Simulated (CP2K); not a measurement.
# Nitrosomethane: bond lengths and angles

Nitrosomethane (CH₃NO), its geometry optimised with PBE in CP2K. Hydrogen atoms carry no label.

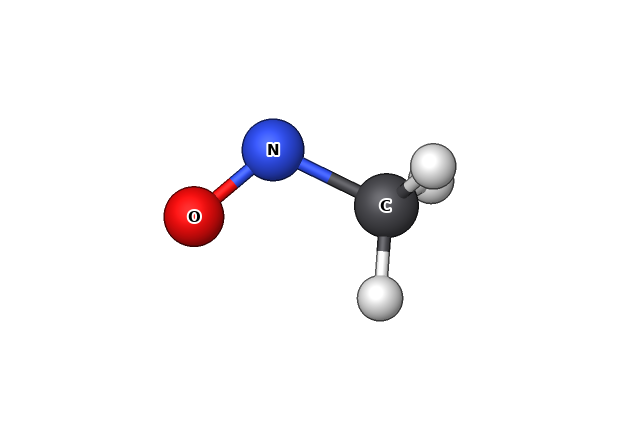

Among the bonds without hydrogen the shortest is an N–O bond with 1.222 Å, the longest a C–N bond with 1.487 Å.

| bond | length (Å) |
| --- | --- |
| C–N | 1.487 |
| N–O | 1.222 |

| angle | degrees |
| --- | --- |
| C–N–O | 113.4 |

The run (CP2K, relaxation, PBE, CH3NO, 6 atoms, basis TZV2P-MOLOPT) took 2.9 min on 2 threads of Intel Xeon Platinum 8259CL at 2.50GHz (Skylake/Cascade Lake), shared host.
